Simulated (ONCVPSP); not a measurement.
## Pseudopotential generation for Bi

System: bismuth (Bi, Z = 83), core [Xe] 4f14, reference valence 5d10 6s2 6p3, valence charge 15.
Method: ONCV potential, PBEsol, scalar-relativistic, made with ONCVPSP 4.0.1.

Input file:
```
# ATOM AND REFERENCE CONFIGURATION
# atsym  z   nc   nv     iexc    psfile
  Bi 83.00   12    3  -116133      upf
#
#   n    l    f
    1    0    2.00
    2    0    2.00
    2    1    6.00
    3    0    2.00
    3    1    6.00
    3    2   10.00
    4    0    2.00
    4    1    6.00
    4    2   10.00
    4    3   14.00
    5    0    2.00
    5    1    6.00
    5    2   10.00
    6    0    2.00
    6    1    3.00
#
# PSEUDOPOTENTIAL AND OPTIMIZATION
# lmax
    2
#
#   l,   rc,      ep,       ncon, nbas, qcut
    0    1.65    0.00    4    9    4.30
    1    2.00    0.00    5    8    3.60
    2    1.25    0.00    5    8    8.00
#
# LOCAL POTENTIAL
# lloc, lpopt,  rc(5),   dvloc0
    4    5    1.05    0.00
#
# VANDERBILT-KLEINMAN-BYLANDER PROJECTORs
# l, nproj, debl
    0    3    1.80
    1    3    1.90
    2    1    1.40
#
# MODEL CORE CHARGE
# icmod, fcfact, rcfact
    3    2.50    1.55
#
# LOG DERIVATIVE ANALYSIS
# epsh1, epsh2, depsh
   -2.00    5.00    0.02
#
# OUTPUT GRID
# rlmax, drl
    6.00    0.01
#
# TEST CONFIGURATIONS
# ncnf
    4
# nvcnf
#   n    l    f
    3
    5    2   10.00
    6    0    2.00
    6    1    2.00
#
    3
    5    2   10.00
    6    0    2.00
    6    1    1.00
#
    3
    5    2   10.00
    6    0    2.00
    6    1    0.00
#
    3
    5    2   10.00
    6    0    0.00
    6    1    5.00
#
```

Hardware: 1 CPU thread, shared host.

Command:
```bash
oncvpsp.x < Bi.dat > Bi.out
```

The program's output (extracts):
```
ONCVPSP  (Optimized Norm-Conservinng Vanderbilt PSeudopotential)
scalar-relativistic version 4.0.1

#   n    l    f        energy (Ha)
    1    0    2.00    -3.3316169E+03
    2    0    2.00    -5.9860588E+02
    2    1    6.00    -5.1199663E+02
    3    0    2.00    -1.4448936E+02
    3    1    6.00    -1.1975415E+02
    3    2   10.00    -9.4935187E+01
    4    0    2.00    -3.3150641E+01
    4    1    6.00    -2.5047887E+01
    4    2   10.00    -1.5797426E+01
    4    3   14.00    -5.6091664E+00
    5    0    2.00    -5.7992959E+00
    5    1    6.00    -3.5214776E+00
    5    2   10.00    -9.9446103E-01
    6    0    2.00    -5.3415913E-01
    6    1    3.00    -1.6895582E-01

Reference configufation results
  iterations    22
  all-electron total energy (Ha)   -2.15250694D+04

Begin loop to  construct optimized pseudo wave functions
and semi-local pseudopoentials for all angular momenta

   Wellstate for l =  0  n =  7
     eigenvalue =   1.2658
     asymptotic potential =   1.7658
     half-point radius =  2.9689

   Wellstate for l =  0  n =  8
     eigenvalue =   3.0658
     asymptotic potential =   3.5658
     half-point radius =  3.2727

Calculating optimized projector #   1

 for l=   0

    Fraction of norm inside rc  0.241424
    Optimizing pswf for qcut=   4.29 a_B^-1,  ecut=   9.20 Ha
    Residual kinetic energy error=  1.07D-03 Ha
 ERROR pspot:  first pseudo wave function has node,          program will stop
 ERROR pspot: try changing psp parameters for this l
```

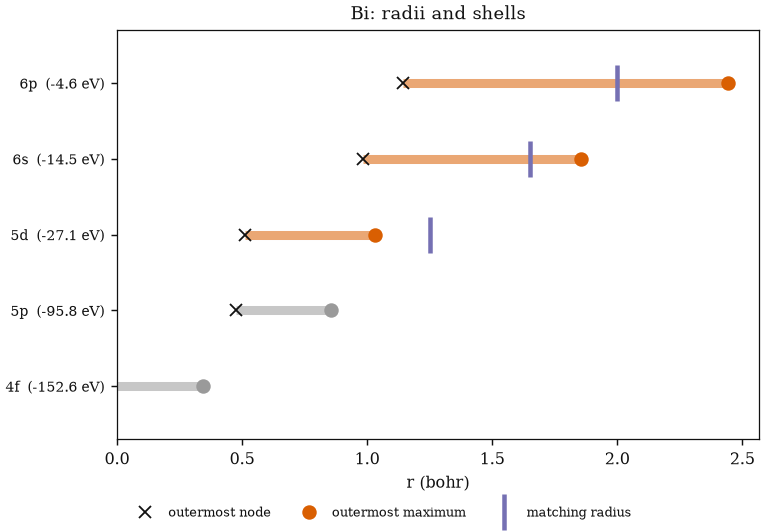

Figure 1. Outer shells of the all-electron reference atom: each bar runs from the outermost node (or the nucleus) to the outermost maximum of u(r); the tick is the radius chosen for the pseudo-wave. Shells without a tick have no pseudo-wave of their own. Levels, nodes and maxima are from ld1.x, scalar-relativistic.

- Radii against the shells: 5d: 1.25 bohr, outside the maximum; 6s: 1.65 bohr, between node and maximum; 6p: 2.00 bohr, between node and maximum.

What the run reported:

```
quantity                value
 outcome  ended with an error
```

What went wrong:

The generator stopped with the message “ERROR pspot: first pseudo wave function has node, program will stop”. In words: the optimised pseudo-wave of the first projector has a node, so the radial equation cannot be inverted for a potential. It was at work on the s channel when it stopped.

Run time: the ONCVPSP run behind this lasted 0.3 s of wall time on one thread (processor not recorded).
